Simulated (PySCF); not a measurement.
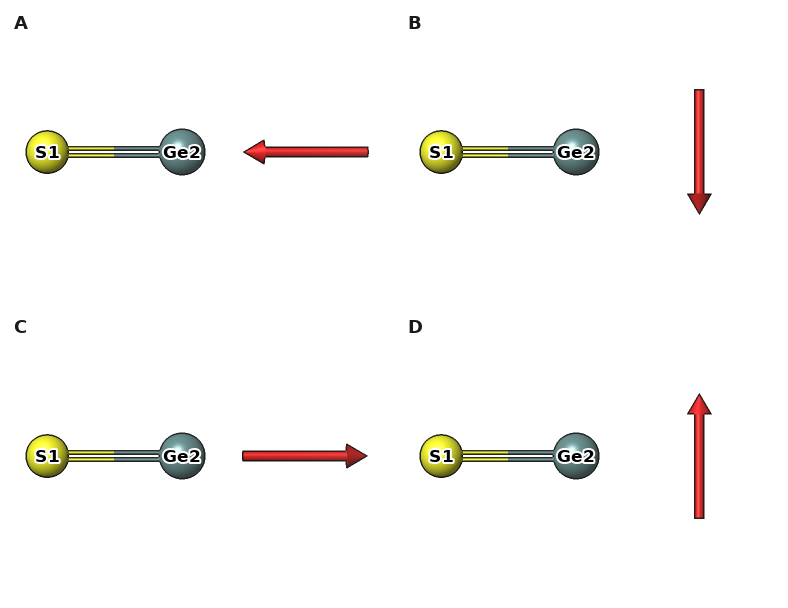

The same molecule four times, each with an arrow. The geometry was computed by an optimisation with GFN2-xTB. No frequency run is at hand to confirm it as a minimum. Properties computed with CAM-B3LYP/def2-SVPD, gas phase (PySCF 2.14.0).

### Which arrow points along the dipole moment, from the negative to the positive end?

C. The dipole moment is 2.48 D; it points from the side of S1 to the side of Ge2 (the outermost atoms at the two ends).

The geometry is semi-empirical. Around Ge such bond lengths and angles can be off by a tenth of an ångström or more and by several degrees, and values that hang on the shape move with them.

Time and hardware: the TDDFT CAM-B3LYP/def2-SVPD run behind this (2 atoms in its input) took 1.9 s (wall time) on one thread (processor not recorded).
